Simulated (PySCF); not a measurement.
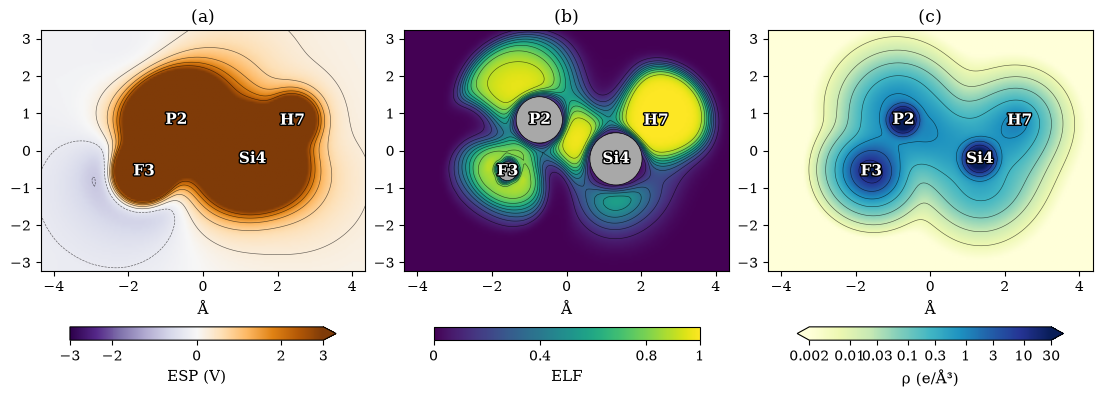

F2H3PSi. (a) electrostatic potential; (b) electron localisation function; (c) total electron density on the plane of atoms F3, P2 and Si4. Grey discs cover the atomic cores in the ELF map.

Geometry: PBE0-D3(BJ)/def2-SVP.

All numbers below come from PBE0/pcSseg-1, SCF density, gas phase, non-relativistic (PySCF 2.14.0).

The calculation's input:

```
{"job": {"kind": "nmr", "xc": "PBE0", "basis": "pcSseg-1"}, "charge": 0, "multiplicity": 1}
F      1.659692     1.101773     0.607728
P      1.265499     0.153519    -0.650301
F      1.722801    -1.278789    -0.036773
Si    -0.951614    -0.081319    -0.059781
H     -1.026381    -0.474278     1.376536
H     -1.550015    -1.139460    -0.927239
H     -1.649237     1.218487    -0.290182
```

Run with:

```sh
OMP_NUM_THREADS=1 python probes_run.py task.json out
```

### Describe what can be read from this map.

The section cuts through P, F, Si and H sites.
P–F (1.62 Å): ρ at the midpoint is about 1.2 e/Å³; the ELF peaks at about 0.80 in the valence shell of F, 0.5 Å from its nucleus, and is about 0.65 at the midpoint.
Si–P (2.31 Å): the density is about 0.75 e/Å³ at the midpoint, with its minimum of 0.66 e/Å³ about 0.8 Å from Si; the ELF peaks at about 1 between the atoms: a covalent bond.
Si–H (1.49 Å): ρ is about 0.78 e/Å³ halfway; the ELF climbs to about 1 towards the hydrogen, as it does in any bond to H.
The ELF also peaks beside F3 and P2, away from the bonds: lone-pair regions.
Outside the dense part of the molecule the potential is most negative (−0.8 V) near F3.

The PBE0/pcSseg-1 NMR shielding run behind this (7 atoms in its input) took 7 s on one thread of Arm Neoverse V1, with a peak memory of 0.43 GiB. The host was shared with other jobs, which can slow a run.
